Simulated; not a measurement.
# Al₃GaO₆: crystal structure

Al₃GaO₆, monoclinic, space group Cm (No. 8), with a = 11.827 Å, b = 2.930 Å, c = 5.628 Å and β = 103.8°. The picture shows the structure after relaxing cell and atoms with LDA.

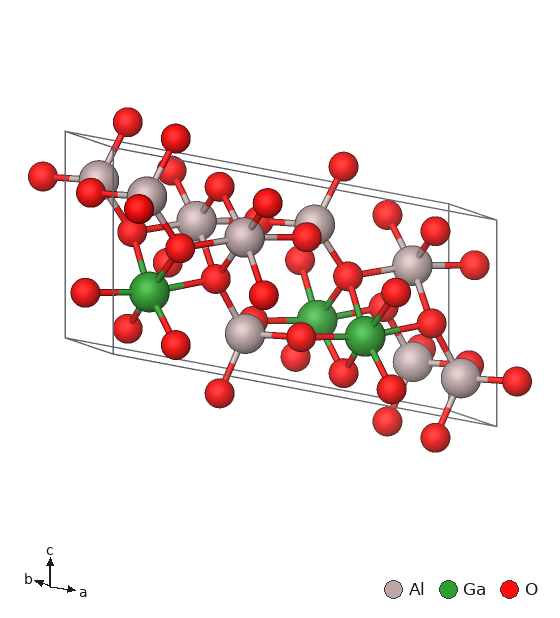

The frame is the conventional cell. Atoms beyond the cell are drawn where they complete the neighbours of those inside.

Of the 6 Al atoms in the cell, 4 have four O neighbours, 1.75–1.79 Å away, at the corners of a distorted tetrahedron. The other 2 have six O neighbours, 1.87–1.99 Å away, at the corners of a distorted octahedron. Each Ga has six O neighbours, three at 1.91–1.92 Å and three at 2.00–2.04 Å, at the corners of a distorted octahedron. The GaO₆ octahedra share edges with one another. Taken together, the bonds run through the whole crystal in three dimensions.

With 2 formula units in a cell of 189.4 Å³ the density is 4.33 g/cm³. This arrangement was built for the calculation; it isn't taken from a measured crystal.

Cost of the run (cell relaxation, LDA, Al3GaO6, 10 atoms, k-mesh 8×8×4, cutoff 420 eV): 52 s of wall time on 8 threads of Arm Neoverse V1, shared host.
